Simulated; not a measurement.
# Cs on Au(111): change of the work function

How does one ordered layer of Cs (fcc site) change the work function of Au(111), and what dipole does each adsorbate carry?

Program: an electronic-structure code. Level of theory: plane-wave DFT, PBE, built-in PAW. Results are calculated unless marked as measured.

### 1. Set-up

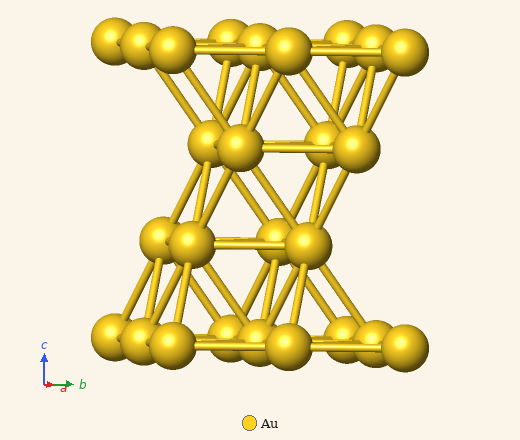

The cell as given, from the side, with the c axis up (gold yellow). 2×2×1 cells are drawn. Some periodic images of atoms are drawn too.

The cell holds 4 atoms: 4 Au. Cell: a = 2.885 Å, b = 2.885 Å, c = 25.067 Å, α = 90.0°, β = 90.0°, γ = 60.0°. Vacuum lies along c.

### 2. The clean slab

The bare slab comes first, as the zero from which every change is counted. The two lowest layers are held at bulk places and the upper ones relax. The dipole correction removes the false field that a one-sided slab makes across the periodic vacuum, so each face gets a flat vacuum level of its own.

File input.yaml:

```yaml
crystal:
  lattice:
    - [2.8849956672, 0.0, 0.0]
    - [1.4424978336, 2.4984795376, 0.0]
    - [0.0, 0.0, 25.0667672949]
  atoms:
    - { symbol: Au, position: [0.0, 0.0, 0.3590411118] }
    - { symbol: Au, position: [0.3333333333, 0.3333333333, 0.4530137039] }
    - { symbol: Au, position: [0.6666666667, 0.6666666667, 0.5469862961] }
    - { symbol: Au, position: [0.0, 0.0, 0.6409588882] }
kpoints:
  mp_grid: { grid: [12, 12, 1] }
hamiltonian:
  xc: pbe
scf:
  occupations: { method: fermi_dirac, width: 0.1 }
  convergence: { dr2_threshold: 1.0e-08 }
efield:
  axis: 3
  dipole_correction: true
  ramp_position: 0.97
  ramp_width: 0.06
relax:
  f_tol: 0.02
  max_steps: 60
  constraints: [{ sites: [0, 1] }]
output:
  write_potential: true
  write_density: true
  volumetric_format: npy
```

Launch:

```bash
$ dft run input.yaml --threads 4 --pin off --max-ram 6144MiB --backend cpu --events-out ev --progress --plain --runs-dir out
```

Numbers of over 12 decimals in the logs are rounded to 6 here.

Log:

```text
Engine: dft, x86_64-unknown-linux-gnu
Pseudopotentials: kind: paw
Pseudopotential: Au, paw, valence charge 19, recommended cutoff 420 eV (normal), Au.paw
Functional definition: PBE
  parameter kappa = 0.804
  parameter beta = 0.066725
  exchange = pbe_x(kappa = kappa, mu = beta*pi^2/3)
  correlation = pbe_c(beta = beta)
Crystal: 4 atoms, lattice volume = 180.684 Å³
Basis set: ecut = 420 eV, 3551 PW (Γ), exchange–correlation on 40×40×360 points (8 copies of the dense FFT grid, shifted against one another)
Bands: 46, of which v1, the nominal top of the filled ones, is band 38 counted from 1 (37 counted from 0)
Symmetry: 6 space group operations
k-points: 19 of 144 (time reversal used)
Non-local potential: Au, projectors of the file, l = 0: 3, l = 1: 2, l = 2: 2, l = 3: 1
PAW form: soft (Blöchl's): semilocal exchange-correlation on the pseudo side does not see the compensation charge
PAW one-centre angular grid: Au, 590 points (default); XC on 64 Gauss nodes
Initial density: superposition of atomic densities (neutral atoms: chi_scale 0, normalization atom), corrected by the library's trained network
Initial wavefunctions: pseudopotential atomic-orbital guess
Functional: x = pbe(κ = 0.804, μ = 0.219515), c = pbe(β = 0.066725)
SCF iter   1: F=—  HF=-52596.643584 eV  |F-HF|=—  |Δ(HF+E_count)|=         —  Δρ=2.65e-3  dr2=1.90e-1  ethr=1.77e-3  p=0.000 e·Å  D=2.65e-13 V/Å  ΔV_dip=-0.00 eV  dr2_dipole=3.35e-8  V_vac-E_F(+/−)=4.66/4.66 eV  ⟨swp⟩=8.5  Hψ=3805  notcnv=0  defer=13
efield: sawtooth ramp at fractional position 0.9700 (set: `efield.ramp_position`, or a place that a band, a saddle search or an elastic batch's reference lends), width 0.0600; the density the first Hamiltonian is built on has a dipole p = 0.000 e·Å; the dipole correction subtracts the counter field D = 2.65e-13 V/Å, which shifts the + side's vacuum level by -0.00 eV against the − side's; the planar-averaged density in the ramp window peaks in size at 8.1e-6 e/Å³
preconditioner: auto → LDOS  [metal: Δε(μ)=0.172 eV  Ē_g=9.110 eV  σ=0.100 eV  W_gap=0.38  n_scr=18 (ndim 8)  ℏωp=18.3 eV  f_vac=0.579  D(μ)=1.84/eV (n_scr^D=10)  β→1.0]
SCF iter   2: F=—  HF=-52596.644385 eV  |F-HF|=—  |Δ(HF+E_count)|=   8.01e-4  Δρ=2.54e-3  dr2=2.99e-2  ethr=2.50e-4  p=-0.000 e·Å  D=-4.26e-5 V/Å  ΔV_dip=0.00 eV  dr2_dipole=1.07e-8  V_vac-E_F(+/−)=5.15/5.15 eV  ⟨swp⟩=2.2  Hψ=1469  notcnv=0  defer=30
SCF iter   3: F=—  HF=-52596.638970 eV  |F-HF|=—  |Δ(HF+E_count)|=   5.42e-3  Δρ=5.04e-4  dr2=1.80e-3  ethr=3.94e-5  p=-0.000 e·Å  D=-1.46e-5 V/Å  ΔV_dip=0.00 eV  dr2_dipole=1.39e-8  V_vac-E_F(+/−)=5.06/5.05 eV  ⟨swp⟩=2.0  Hψ=1309  notcnv=0  defer=30
SCF iter   4: F=—  HF=-52596.638903 eV  |F-HF|=—  |Δ(HF+E_count)|=   6.65e-5  Δρ=2.39e-4  dr2=4.64e-4  ethr=2.37e-6  p=-0.000 e·Å  D=-5.96e-6 V/Å  ΔV_dip=0.00 eV  dr2_dipole=8.01e-11  V_vac-E_F(+/−)=5.08/5.08 eV  ⟨swp⟩=2.3  Hψ=1444  notcnv=0  defer=30
SCF iter   5: F=—  HF=-52596.638834 eV  |F-HF|=—  |Δ(HF+E_count)|=   6.94e-5  Δρ=6.27e-5  dr2=1.28e-5  ethr=6.10e-7  p=-0.000 e·Å  D=-2.82e-6 V/Å  ΔV_dip=0.00 eV  dr2_dipole=2.87e-11  V_vac-E_F(+/−)=5.09/5.09 eV  ⟨swp⟩=2.1  Hψ=1264  notcnv=0  defer=30
SCF iter   6: F=—  HF=-52596.638842 eV  |F-HF|=—  |Δ(HF+E_count)|=   8.39e-6  Δρ=1.93e-5  dr2=5.64e-7  ethr=1.69e-8  p=-0.000 e·Å  D=-1.45e-6 V/Å  ΔV_dip=0.00 eV  dr2_dipole=5.45e-11  V_vac-E_F(+/−)=5.09/5.09 eV  ⟨swp⟩=3.1  Hψ=1629  notcnv=0  defer=30
SCF iter   7: F=—  HF=-52596.638889 eV  |F-HF|=—  |Δ(HF+E_count)|=   4.67e-5  Δρ=6.30e-6  dr2=5.34e-8  ethr=7.43e-10  p=-0.000 e·Å  D=-6.45e-7 V/Å  ΔV_dip=0.00 eV  dr2_dipole=1.57e-11  V_vac-E_F(+/−)=5.09/5.09 eV  ⟨swp⟩=2.0  Hψ=1291  notcnv=0  defer=30
SCF iter   8: F=-52596.638889 eV  HF=-52596.638889 eV  |F-HF|=8.67e-9  |Δ(HF+E_count)|=   2.57e-7  Δρ=1.33e-6  dr2=2.77e-9  ethr=1.32e-11  p=-0.000 e·Å  D=-8.61e-8 V/Å  ΔV_dip=0.00 eV  dr2_dipole=3.26e-13  V_vac-E_F(+/−)=5.09/5.09 eV  ⟨swp⟩=10.6  Hψ=6254  notcnv=0
SCF 1 converged in 8 iterations: F = -52596.638889 eV  dr2 = 2.77e-9
  greatest PAW one-centre occupation: 1.000 electrons in one spin orbital (limit 2), on the Au atom at site 0 (counted from 0), in its partial waves of l = 0
relax step   1: F+E_penalty+E_count = -52596.63888925 eV  Δ(F+E_penalty+E_count) = +0.000e0 eV  max|allowed force component| = 4.529e-1 eV/Å  Δτ_max = 0.0000 Å  (8 SCF iters, accepted)
Initial density: handed on by an earlier stage of this run
Initial wavefunctions: those handed on with the density
iter 1 solved again at ethr=6.60e-5 eV; its pass at ethr=3.10e-3 eV (dr2=5.02e-2 eV) is discarded
SCF iter   1: F=—  HF=-52596.690391 eV  |F-HF|=—  |Δ(HF+E_count)|=         —  Δρ=5.26e-3  dr2=5.37e-2  ethr=6.60e-5  p=0.000 e·Å  D=2.11e-6 V/Å  ΔV_dip=-0.00 eV  dr2_dipole=6.16e-4  V_vac-E_F(+/−)=5.11/5.11 eV  ⟨swp⟩=2.0  Hψ=3735  notcnv=0  defer=19
efield: sawtooth ramp at fractional position 0.9700 (set: `efield.ramp_position`, or a place that a band, a saddle search or an elastic batch's reference lends), width 0.0600; the density the first Hamiltonian is built on has a dipole p = 0.000 e·Å; the dipole correction subtracts the counter field D = 2.11e-6 V/Å, which shifts the + side's vacuum level by -0.00 eV against the − side's; the planar-averaged density in the ramp window peaks in size at 1.2e-5 e/Å³
preconditioner: auto → LDOS  [metal: Δε(μ)=0.042 eV  Ē_g=9.104 eV  σ=0.100 eV  W_gap=0.10  n_scr=18 (ndim 8)  ℏωp=18.3 eV  f_vac=0.572  D(μ)=2.06/eV (n_scr^D=10)  β→1.0]
SCF iter   2: F=—  HF=-52596.694770 eV  |F-HF|=—  |Δ(HF+E_count)|=   4.38e-3  Δρ=3.93e-3  dr2=9.20e-2  ethr=6.60e-5  p=0.004 e·Å  D=3.99e-3 V/Å  ΔV_dip=-0.10 eV  dr2_dipole=1.25e-2  V_vac-E_F(+/−)=4.99/5.09 eV  ⟨swp⟩=2.4  Hψ=1486  notcnv=0  defer=19
SCF iter   3: F=—  HF=-52596.676910 eV  |F-HF|=—  |Δ(HF+E_count)|=   1.79e-2  Δρ=6.43e-4  dr2=3.08e-3  ethr=6.60e-5  p=-0.002 e·Å  D=-1.74e-3 V/Å  ΔV_dip=0.04 eV  dr2_dipole=9.43e-4  V_vac-E_F(+/−)=5.14/5.10 eV  ⟨swp⟩=2.1  Hψ=1442  notcnv=0  defer=19
SCF iter   4: F=—  HF=-52596.676887 eV  |F-HF|=—  |Δ(HF+E_count)|=   2.30e-5  Δρ=3.74e-4  dr2=7.20e-4  ethr=4.05e-6  p=-0.002 e·Å  D=-2.42e-3 V/Å  ΔV_dip=0.06 eV  dr2_dipole=5.96e-5  V_vac-E_F(+/−)=5.15/5.09 eV  ⟨swp⟩=2.1  Hψ=1311  notcnv=0  defer=22
SCF iter   5: F=—  HF=-52596.676742 eV  |F-HF|=—  |Δ(HF+E_count)|=   1.45e-4  Δρ=7.00e-5  dr2=3.56e-5  ethr=9.47e-7  p=-0.003 e·Å  D=-3.00e-3 V/Å  ΔV_dip=0.08 eV  dr2_dipole=5.36e-6  V_vac-E_F(+/−)=5.17/5.09 eV  ⟨swp⟩=2.1  Hψ=1300  notcnv=0  defer=22
[...]
efield: sawtooth ramp at fractional position 0.9700 (set: `efield.ramp_position`, or a place that a band, a saddle search or an elastic batch's reference lends), width 0.0600; the density the first Hamiltonian is built on has a dipole p = -0.003 e·Å; the dipole correction subtracts the counter field D = -2.99e-3 V/Å, which shifts the + side's vacuum level by +0.08 eV against the − side's; the planar-averaged density in the ramp window peaks in size at 1.1e-5 e/Å³
preconditioner: auto → LDOS  [metal: Δε(μ)=0.030 eV  Ē_g=9.090 eV  σ=0.100 eV  W_gap=0.07  n_scr=18 (ndim 8)  ℏωp=18.3 eV  f_vac=0.571  D(μ)=2.08/eV (n_scr^D=10)  β→1.0]
SCF iter   2: F=—  HF=-52596.680176 eV  |F-HF|=—  |Δ(HF+E_count)|=   2.92e-5  Δρ=1.03e-3  dr2=4.91e-3  ethr=7.51e-6  p=-0.001 e·Å  D=-1.07e-3 V/Å  ΔV_dip=0.03 eV  dr2_dipole=1.07e-3  V_vac-E_F(+/−)=5.12/5.09 eV  ⟨swp⟩=2.3  Hψ=1669  notcnv=0  defer=32
SCF iter   3: F=—  HF=-52596.679185 eV  |F-HF|=—  |Δ(HF+E_count)|=   9.92e-4  Δρ=1.75e-4  dr2=8.20e-5  ethr=6.46e-6  p=-0.003 e·Å  D=-2.60e-3 V/Å  ΔV_dip=0.07 eV  dr2_dipole=9.63e-6  V_vac-E_F(+/−)=5.16/5.09 eV  ⟨swp⟩=2.0  Hψ=1319  notcnv=0  defer=32
SCF iter   4: F=—  HF=-52596.679169 eV  |F-HF|=—  |Δ(HF+E_count)|=   1.53e-5  Δρ=6.40e-5  dr2=1.93e-5  ethr=1.08e-7  p=-0.003 e·Å  D=-2.59e-3 V/Å  ΔV_dip=0.06 eV  dr2_dipole=7.14e-6  V_vac-E_F(+/−)=5.15/5.09 eV  ⟨swp⟩=3.1  Hψ=1610  notcnv=0  defer=32
SCF iter   5: F=—  HF=-52596.679201 eV  |F-HF|=—  |Δ(HF+E_count)|=   3.18e-5  Δρ=3.22e-5  dr2=5.78e-6  ethr=2.54e-8  p=-0.003 e·Å  D=-2.71e-3 V/Å  ΔV_dip=0.07 eV  dr2_dipole=1.92e-6  V_vac-E_F(+/−)=5.16/5.09 eV  ⟨swp⟩=2.3  Hψ=1097  notcnv=0  defer=32
SCF iter   6: F=—  HF=-52596.679242 eV  |F-HF|=—  |Δ(HF+E_count)|=   4.07e-5  Δρ=7.79e-6  dr2=3.31e-7  ethr=7.61e-9  p=-0.003 e·Å  D=-2.76e-3 V/Å  ΔV_dip=0.07 eV  dr2_dipole=1.30e-7  V_vac-E_F(+/−)=5.16/5.09 eV  ⟨swp⟩=2.6  Hψ=1367  notcnv=0  defer=32
SCF iter   7: F=-52596.679242 eV  HF=-52596.679242 eV  |F-HF|=2.72e-8  |Δ(HF+E_count)|=  9.68e-10  Δρ=2.01e-6  dr2=8.84e-9  ethr=1.32e-11  p=-0.003 e·Å  D=-2.78e-3 V/Å  ΔV_dip=0.07 eV  dr2_dipole=7.41e-10  V_vac-E_F(+/−)=5.16/5.09 eV  ⟨swp⟩=8.9  Hψ=6705  notcnv=0
SCF 3 converged in 7 iterations: F = -52596.679242 eV  dr2 = 8.84e-9
relax step   3: F+E_penalty+E_count = -52596.67924179 eV  Δ(F+E_penalty+E_count) = -2.442e-3 eV  max|allowed force component| = 3.338e-2 eV/Å  Δτ_max = 0.0445 Å  (7 SCF iters, accepted)
SCF iter   1: F=—  HF=-52596.679318 eV  |F-HF|=—  |Δ(HF+E_count)|=         —  Δρ=2.15e-4  dr2=1.30e-4  ethr=1.62e-6  p=-0.003 e·Å  D=-2.78e-3 V/Å  ΔV_dip=0.07 eV  dr2_dipole=2.24e-5  V_vac-E_F(+/−)=5.16/5.09 eV  ⟨swp⟩=3.0  Hψ=1833  notcnv=0  defer=33
efield: sawtooth ramp at fractional position 0.9700 (set: `efield.ramp_position`, or a place that a band, a saddle search or an elastic batch's reference lends), width 0.0600; the density the first Hamiltonian is built on has a dipole p = -0.003 e·Å; the dipole correction subtracts the counter field D = -2.78e-3 V/Å, which shifts the + side's vacuum level by +0.07 eV against the − side's; the planar-averaged density in the ramp window peaks in size at 1.2e-5 e/Å³
preconditioner: auto → LDOS  [metal: Δε(μ)=0.025 eV  Ē_g=9.092 eV  σ=0.100 eV  W_gap=0.06  n_scr=18 (ndim 8)  ℏωp=18.3 eV  f_vac=0.571  D(μ)=2.08/eV (n_scr^D=10)  β→1.0]
SCF iter   2: F=—  HF=-52596.679332 eV  |F-HF|=—  |Δ(HF+E_count)|=   1.37e-5  Δρ=1.39e-4  dr2=8.08e-5  ethr=1.71e-7  p=-0.003 e·Å  D=-3.01e-3 V/Å  ΔV_dip=0.08 eV  dr2_dipole=1.10e-5  V_vac-E_F(+/−)=5.17/5.09 eV  ⟨swp⟩=2.6  Hψ=1757  notcnv=0  defer=33
SCF iter   3: F=—  HF=-52596.679321 eV  |F-HF|=—  |Δ(HF+E_count)|=   1.15e-5  Δρ=2.59e-5  dr2=1.41e-6  ethr=1.06e-7  p=-0.003 e·Å  D=-2.83e-3 V/Å  ΔV_dip=0.07 eV  dr2_dipole=1.28e-7  V_vac-E_F(+/−)=5.16/5.09 eV  ⟨swp⟩=2.0  Hψ=1266  notcnv=0  defer=33
SCF iter   4: F=—  HF=-52596.679345 eV  |F-HF|=—  |Δ(HF+E_count)|=   2.45e-5  Δρ=7.46e-6  dr2=1.30e-7  ethr=1.86e-9  p=-0.003 e·Å  D=-2.85e-3 V/Å  ΔV_dip=0.07 eV  dr2_dipole=3.22e-9  V_vac-E_F(+/−)=5.16/5.09 eV  ⟨swp⟩=2.8  Hψ=1607  notcnv=0  defer=33
SCF iter   5: F=-52596.679345 eV  HF=-52596.679345 eV  |F-HF|=1.63e-8  |Δ(HF+E_count)|=   1.66e-9  Δρ=1.58e-6  dr2=5.82e-9  ethr=1.32e-11  p=-0.003 e·Å  D=-2.84e-3 V/Å  ΔV_dip=0.07 eV  dr2_dipole=1.46e-10  V_vac-E_F(+/−)=5.16/5.09 eV  ⟨swp⟩=8.5  Hψ=6512  notcnv=0
SCF 4 converged in 5 iterations: F = -52596.679345 eV  dr2 = 5.82e-9
relax step   4: F+E_penalty+E_count = -52596.67934504 eV  Δ(F+E_penalty+E_count) = -1.032e-4 eV  max|allowed force component| = 3.324e-4 eV/Å  Δτ_max = 0.0072 Å  (5 SCF iters, accepted)
NSCF: frozen V_eff on 19 k-points
the band table was solved once a step of the walk had ended and its energy, with any forces and stress, was formed, with the checks that follow a solve (4847 applications of the Hamiltonian). They found nothing against the state; the energy, forces and stress were not computed again (output.eigenvalues in the input reference)
WARN: The input density's exchange-correlation potential varies sharply where the density is thin. Do not read a vacuum level from v_tot or v_xc, or from such a field of the output density. On a cell that repeats whose density bears no net charge and no dipole along the vacuum's axis use v_es (v_loc + v_h of the components); under efield.dipole_correction with no amplitude use v_es + v_field, which holds any external [...]
SCF converged after 5 iterations
Free energy (F): -52596.679345 eV
Harris-Foulkes:  -52596.679345 eV  (|F-HF|=1.63e-8)
Internal energy: -52596.616976 eV  (E = F + TS)
E sigma→0 (E₀):  -52596.648161 eV
Entropy (-TS):   -0.062369 eV (-15.592 meV/atom)
Fermi energy:    4.576791 eV
Dipole field:    D = -0.002861 V/Å  (p = -0.002857 e·Å, saw-weighted, corrected)
Work function:   Φ+ = 5.1611 eV   Φ− = 5.0894 eV
Levels:          The Fermi level and band energies are counted from a zero that moves with the ramp; work functions are not
--- Per-component energies (eV) ---
  E_band       = -2028.269011
  E_kinetic    = 2417.174753
  E_local      = -123812.550860  (includes V_loc(G=0)·N_el)
  E_nonlocal   = 297.482363
  E_hartree    = 60807.444037
  E_xc         = -909.996382
  E_vxc        = -1098.008812  (∫ρ·V_xc dr)
  E_paw        = -38827.364875  (= ΣΔE_a)
  E_vpaw       = -1447.265218  (= ΣTr[D̂ρ^β])
  E_aug_tail   = 0.005791  (compensation charges beyond the density's cutoff)
  E_efield     = 0.000004  (sawtooth field / dipole correction)
  E_vefield    = 0.016681  (∫n·V_field dr)
  E_ewald      = 47431.188195
  E_smearing   = -0.062369  (= −TS)
  E_closure    = 0.000000  (closes the sum)
  Σ components = -52596.679345   (vs F -52596.679345, Δ=0.00e0)
--- Forces (eV/Å), atoms counted from 1 ---
  atom   1  Au    -0.00000000     0.00000000    -0.46100368
  atom   2  Au     0.00000000    -0.00000000     0.46099645
  atom   3  Au     0.00000000    -0.00000000    -0.00028460
  atom   4  Au     0.00000000    -0.00000000     0.00033238
  max |Σ_I F_I| component: 4.06e-5 eV/Å
--- Band table (eV; the first three rows and the last of 19) ---
  k-point 0: bands = [... 34 lower, 1.7691, 2.2535, 2.2535, 2.5120, 2.5120, 3.2454, 4.5875, 8.8871, ... 4 higher]
  k-point 1: bands = [... 34 lower, 1.7913, 1.9875, 2.2470, 2.3346, 2.5176, 3.6533, 5.1813, 8.9999, ... 4 higher]
  k-point 2: bands = [... 34 lower, 1.7371, 1.7451, 2.2250, 2.5297, 2.6213, 4.3338, 6.3960, 9.3547, ... 4 higher]
  k-point 18: bands = [... 34 lower, 2.3516, 2.3787, 7.4935, 7.5162, 7.5524, 8.1112, 9.4211, 9.4522, ... 4 higher]
--- Relaxed structure (4 steps of the walk, 4 accepted, 0 SCFs on fresh bases) ---
  F+E_penalty+E_count = -52596.67934504 eV   max|allowed force component| = 3.324e-4 eV/Å
  atoms:
    - { symbol: Au, position: [0.0, 0.0, 0.359041] }
    - { symbol: Au, position: [0.333333, 0.333333, 0.453014] }
    - { symbol: Au, position: [0.666667, 0.666667, 0.550234] }
    - { symbol: Au, position: [1.445164368617444e-17, 0, 0.649948] }
```

Run time: 4.3 s. Hardware: 4 threads of AMD EPYC 9R45, shared host; peak memory 0.6 GiB.

Relaxation path:

```csv
step,energy less that of the first step (eV),largest force component (eV/Å)
1,0.0000,0.4529
2,-0.0379,0.1601
3,-0.0404,0.0334
4,-0.0405,0.0003
```

Forces are held to the 6 operations that the run works with; a distortion that breaks them can't arise in this run.

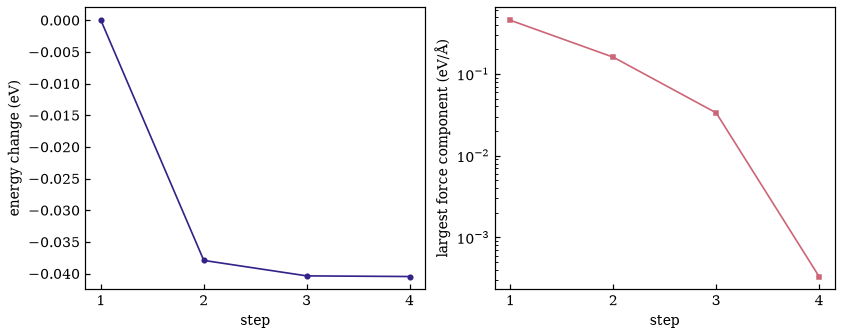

Energy and largest force along the relaxation.

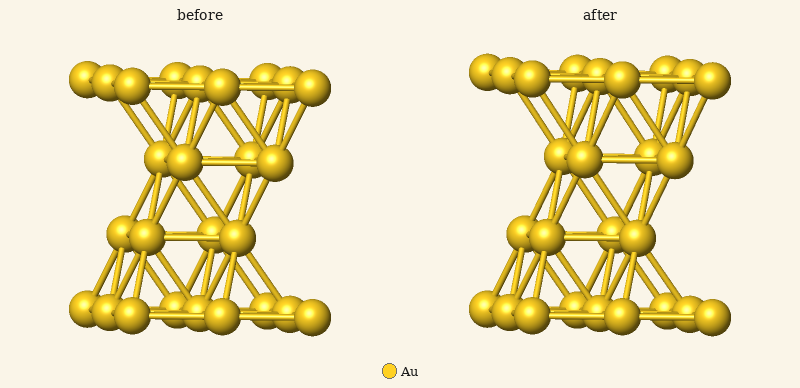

Before and after, at one scale.

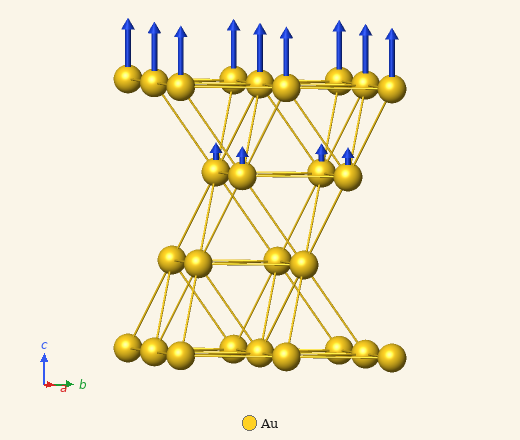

Displacements in the relaxation, exaggerated; the longest in the cell stands for 0.23 Å. 2×2×1 cells are drawn. Some periodic images of atoms are drawn too.

The atoms that moved most (Å):

```csv
atom,dx,dy,dz,length
Au4,0.000,0.000,0.225,0.225
Au3,0.000,0.000,0.081,0.081
```

This step gave:

```yaml
energy_at_zero_smearing: -52596.6482 eV
work_function_upper_face: 5.161 eV
work_function_lower_face: 5.089 eV
dipole_along_the_normal: -0.002857 e·Å
step_between_the_vacuum_levels: 0.07172 eV
```

Running mean over 2.356 Å of the planar mean; the ramp of the sawtooth is left out. Electron's electrostatic potential energy less the Fermi level against z:

```csv
z (Å),electron's electrostatic potential energy less the Fermi level (eV)
4,5.09
6,5.03
8,-3.47
10,-8.66
12,-8.28
14,-8.47
16,-8.13
18,2.69
20,5.15
22,5.16
```

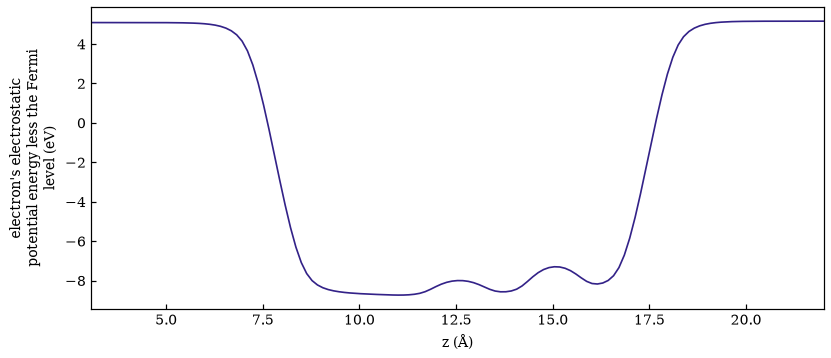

Electron's electrostatic potential energy less the Fermi level against z.

The relaxation took 4 steps and lowered the energy by 0.040 eV; the largest force on the free atoms ends at 3.3e-4 eV/Å.

The work function of the upper face is 5.16 eV.

(Part 1 of 3 ends here.)

[Logs are printed without paths, hosts, clocks, repeated set-up lines and the standing remarks that a program may print on its own settings, such as how far it seeks lower states.]

[Hosts, paths, dates, database ids (printed as entryN), source tags and the programs' standing remarks are cut or masked in the printed files.]

[Maps of the electrostatic potential energy from the program leave out the sawtooth potential of an applied field or a dipole correction, so their vacuum need not be flat; planar profiles and work functions include it.]
